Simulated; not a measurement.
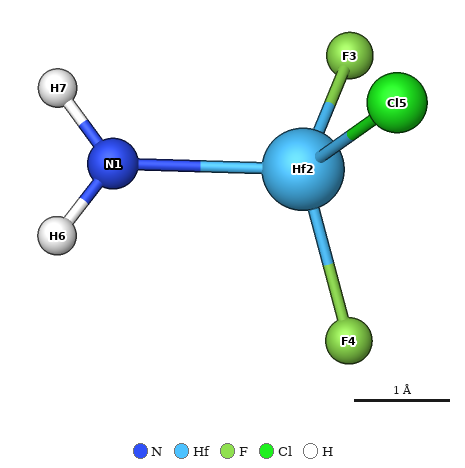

Fig. 1: The structure as given in the input (ball-and-stick view, seen at a tilt; atoms are numbered from 1 in the order of the input). Sticks mark near contacts.

# Single-point calculation of HfNH$_{2}$ClF$_{2}$

System: HfNH$_{2}$ClF$_{2}$.
Method: LC-wPBE/def2-SVP, RKS, core potentials def2-SVP.

The geometry comes from this level: PBE0-D4/def2-TZVP.

**The input**
```yaml
crystal:
  periodic: [false, false, false]
  atoms:
    - symbol: N
      position_ang: [1.203200, 0.016300, 0.364800]
    - symbol: Hf
      position_ang: [-0.738700, -0.077000, -0.136900]
    - symbol: F
      position_ang: [-1.733200, 0.583000, 1.341700]
    - symbol: F
      position_ang: [-1.121700, -1.888800, -0.563100]
    - symbol: Cl
      position_ang: [-1.155000, 1.274500, -2.023700]
    - symbol: H
      position_ang: [1.930200, -0.594300, 0.017300]
    - symbol: H
      position_ang: [1.615000, 0.686300, 0.999900]
basis:
  gaussian: {orbitals: def2-SVP}
hamiltonian: {xc: {name: LC-wPBE, parameters: {omega: 0.05/bohr}}}
output: {orbitals: {seedname: orbitals}}
```

Command:
```bash
dft run job.yaml --threads 1 --pin off --max-ram 2610MiB --events-out events.jsonl --progress --plain --runs-dir runs
```

**What the program printed**
```
Functional definition: LC-wPBE
  name "LC-wPBE"
  parameter omega = 0.4/bohr
  exchange = pbe_x_sr(omega) + exact_x_lr(omega)
  correlation = pbe_c
  with omega = 0.05/bohr from the input
1093 factors; their error is unknown
43 factors; integrals over basis functions are off by at most 1.4e-7 eV
mean field evaluation 1: about -20762.8779 eV, gradient 8.0e1 eV
mean field evaluation 2: about -20693.6294 eV, gradient 2.0e2 eV
mean field evaluation 4: about -20774.6662 eV, gradient 1.1e1 eV
mean field evaluation 8: about -20774.8866 eV, gradient 8.7e-2 eV
mean field evaluation 16: about -20774.7944 eV, gradient 3.6e-5 eV
mean field -20774.79442625 eV, -763.4596135031 hartree, gradient 3.6e-5 eV, S^2 0.000000; 0 other end points of the search recorded, 0 dependent functions left out
reference -20774.79442746 eV, -763.4596135477 hartree; 28, 28 occupied and 74, 74 virtual orbitals, 1093 factors
Total energy: -20774.79442746 eV, -763.4596135477 hartree
```

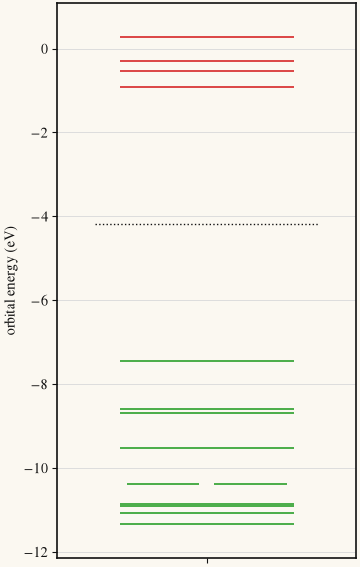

Fig. 2: Orbital energies near the frontier; the dotted line parts filled from empty levels, and levels within 0.02 eV of each other stand side by side. Highest filled −7.45 eV, lowest empty −0.92 eV, 6.53 eV apart.

**Results in brief**

```json
{"quantity": "outcome", "value": "converged"}
{"quantity": "total energy", "value": "−763.459614 hartree"}
{"quantity": "basis functions", "value": "102"}
{"quantity": "SCF solution under orbital rotations", "value": "stable"}
{"quantity": "HOMO", "value": "−7.45 eV"}
{"quantity": "LUMO", "value": "−0.92 eV"}
{"quantity": "hardware", "value": "1 thread of Intel Xeon (Granite Rapids), 192 GiB of memory available, shared host"}
{"quantity": "wall time", "value": "2.7 s"}
{"quantity": "peak memory", "value": "0.16 GiB"}
```
